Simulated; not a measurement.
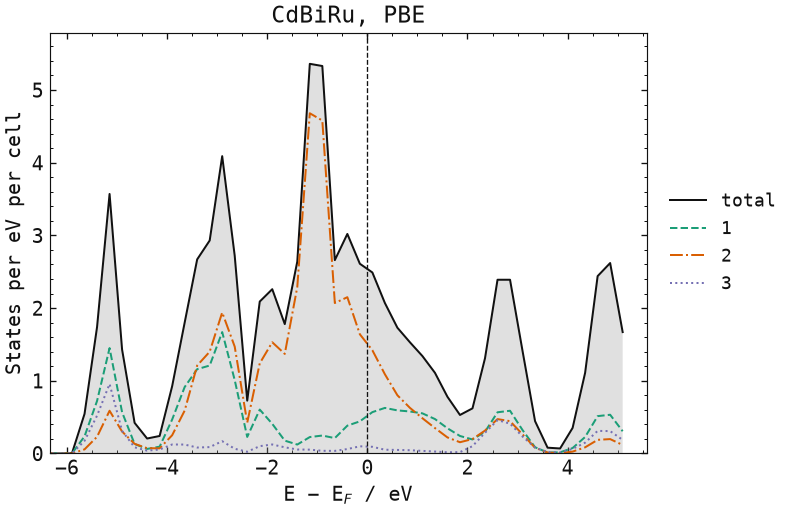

Density of states. Energies are counted from the Fermi level. The partial curves are projected on Löwdin-orthogonalised atomic shells.

System: CdBiRu, space group P1, 3 atoms in the cell, a cell with substituted atoms.

Level of theory: DFT with PBE, PAW plane waves, no spin polarisation, 5×5×5 k mesh, 420 eV cutoff, Fermi-Dirac smearing of 0.1 eV.

> Assign each number in the legend. The candidates: Bi 6p, Cd 5s, Ru 4d.

1 is Bi 6p; 2 is Ru 4d; 3 is Cd 5s.

> Metal or insulator, and how many states lie at the Fermi level?

It is a metal. The density of states at the Fermi level is about 2.5 per eV and cell (mean within 0.25 eV), or 0.85 per atom.

The structure was built from a prototype or by substitution, so it need not be a known phase. The atoms aren't at rest in this cell (largest force 4.7 eV/Å), so the relaxed material can differ. The cell is at 12 GPa in this functional. Spin-orbit coupling is left out, which matters for Bi.

Timing: the run behind this (3 atoms in its input) took 39 s of wall time on 2 threads of Arm Neoverse N1, with a peak memory of 0.45 GiB. The host was shared, so the time is rough. The program was a development build.
